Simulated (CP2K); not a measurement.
# C 1s spectrum of thiophene

Thiophene (C₄H₄S) as a free molecule: its C 1s excitations, computed by linear-response time-dependent DFT in CP2K (PBE with 45 % exact exchange, aug-cc-pVDZ basis) at a relaxed geometry; the core level is corrected by the GW2X method. Each line is drawn as a Gaussian of 0.4 eV full width. Dashed lines mark the ionisation thresholds.

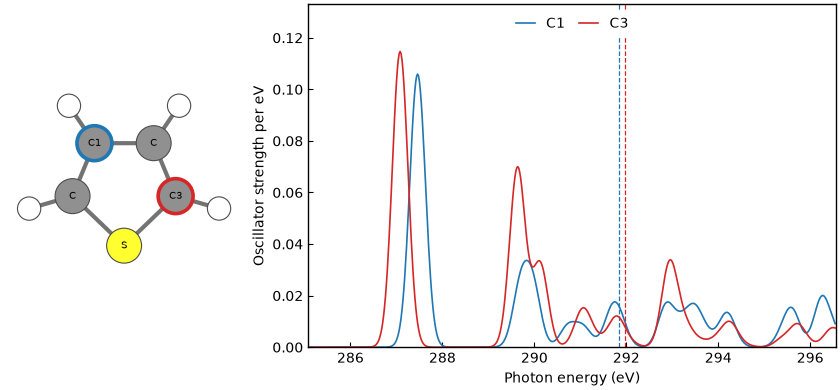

The first maxima lie at 287.1 eV for C3 (bonded to C, S and H) and 287.5 eV for C1 (bonded to two C and H). Their ionisation energies agree to within 0.2 eV. C1 and C3 stand for several atoms each with the same bonds; the curves are for one atom. Against measured spectra such C 1s lines come out up to 2.5 eV too high, by how much varies from molecule to molecule. Vibrations aren't included. Above the threshold the continuum is cut into single lines by the finite basis, so their positions mean little.

The run (CP2K, core-level spectrum, PBEh(45%), all-electron, C4H4S, 9 atoms, basis aug-cc-pVDZ) took 27 s on 2 threads of Arm Neoverse V1, shared host.
